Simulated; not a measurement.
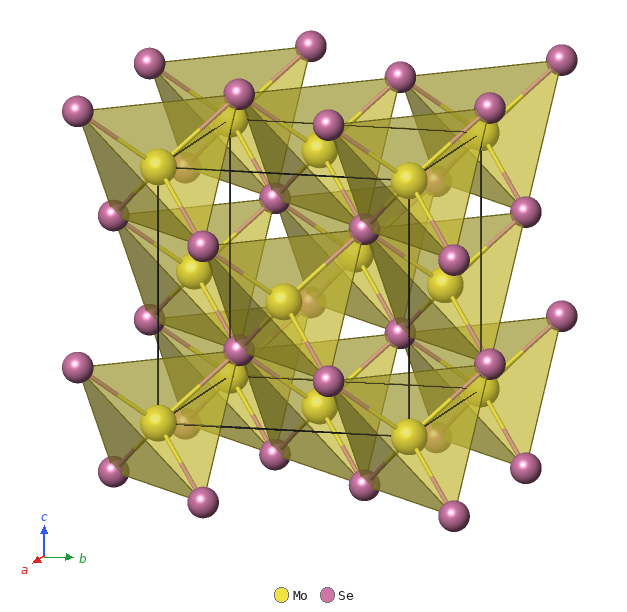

The figure gives a polyhedral picture of the atoms, viewed slightly off an axis. One conventional unit cell is outlined, and atoms on its boundary appear in each equivalent place. Some neighbours outside the box are added.

MoSe, zinc blende (sphalerite type), space group F-43m (No. 216), a = 5.681 Å, b = 5.681 Å, c = 5.681 Å, α = 90.00°, β = 90.00°, γ = 90.00°. It goes back to a structure type filled with these elements by a generator (whether the compound takes this form wasn't checked). Earlier steps of the study, as a rule a relaxation of our own, may have changed the cell and positions, so they can lie some per cent off the listed ones. It was run through an electronic-structure code as a DFT input.

This one geometry was computed with an electronic-structure code (DFT, plane waves, PAW) at five levels of theory: PBE with spin-orbit coupling, PBEsol, PBE, r2SCAN and LDA.

Q: Which level gives the highest pressure at this volume, and what does that say about its equilibrium volume?

A: Highest: PBE with spin-orbit coupling (-0.1 GPa) and PBE (-0.1 GPa), which points to the largest equilibrium volume. Lowest, with the smallest volume: LDA (-8.1 GPa). Levels within 0.5 GPa of each other can't be told apart.

Q: How does the band gap change with the level of theory?

A: All levels give a metal.

Q: Collect the results in a table.

A:
| level | cutoff (eV) | k-mesh of the run's cell | gap (eV) | pressure (GPa) | absolute moment (μB/atom) |
| --- | --- | --- | --- | --- | --- |
| PBE with spin-orbit coupling | 420 | 10×10×10 | metal | -0.1 | 0.62 |
| PBEsol | 420 | 10×10×10 | metal | -4.3 | 0.60 |
| PBE | 420 | 10×10×10 | metal | -0.1 | 0.62 |
| r2SCAN | 500 | 10×10×10 | metal | -1.0 | 0.69 |
| LDA | 420 | 10×10×10 | metal | -8.1 | 0.00 |

Gaps are taken on the k-mesh, the band path or extra points of each run.

Time and hardware: 5 timed runs behind this (inputs of 2 atoms) took 5 to 73 s of wall time each (median 22 s), on 2 threads of Arm Neoverse V2. Among them: PBEsol single point, 5 s; LDA single point, 8.3 s; r2SCAN single point, 22 s; PBE single point with spin-orbit coupling, 73 s. Launch command: `dft run input.yaml --threads 2 --pin off --max-ram 2662MiB --backend cpu --events-out ev --progress --plain --runs-dir out`. The times give a sense of scale, and aren't a controlled comparison. The hosts were shared, so the times are rough. The program was a development build.
